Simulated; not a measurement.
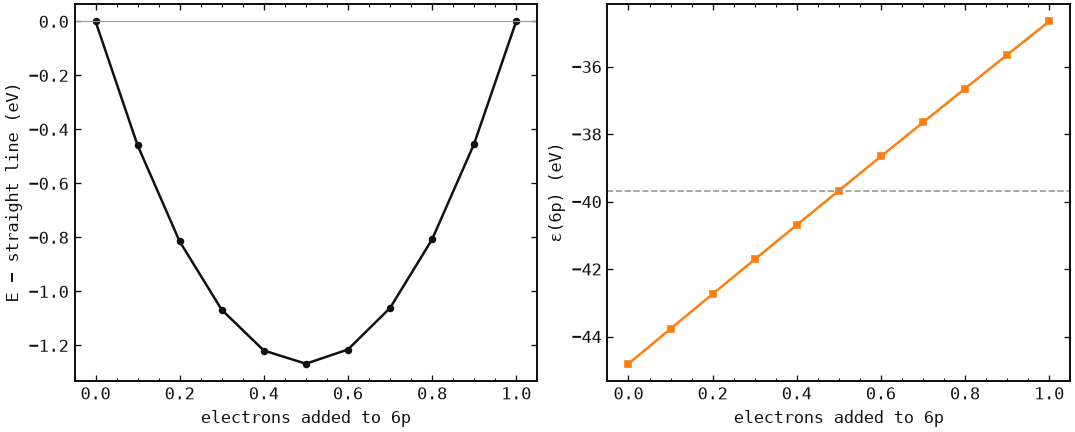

The calculation used the in-house radial solver at this level: scalar-relativistic Kohn-Sham, PBEsol, spin-unpolarised, spherical densities, finite nucleus. The occupation of the 6p shell is varied from Rn⁴⁺ ([Xe] 4f14 5d10 6s2 6p2) to Rn³⁺ ([Xe] 4f14 5d10 6s2 6p3), with spherical fractional occupations. The plot shows the total energy less the straight line between the end points, and the eigenvalue of 6p (the dashed line is minus the energy to take the whole electron out).

### Is the energy convex or concave in the occupation, and by how much?

The curve is convex (below the straight line), with the largest deviation among the points computed, −1.27 eV, at 0.5. The end points differ by 39.7 eV, the energy to take the electron out. The eigenvalue, which is the slope of the energy (Janak's theorem), moves from −44.8 eV at 0 to −34.7 eV at 1; for a straight line it would stay constant, and a parabola would sag by an eighth of this change, scaled to a whole electron, 1.27 eV. Convexity is the mark of the delocalisation error, which puts fractional charges too low; for p, d and f shells the spherical spreading of the fraction adds to it.

Time and hardware: 11 timed runs behind this needed 0.2 s of wall time each, on one thread (processor not recorded).
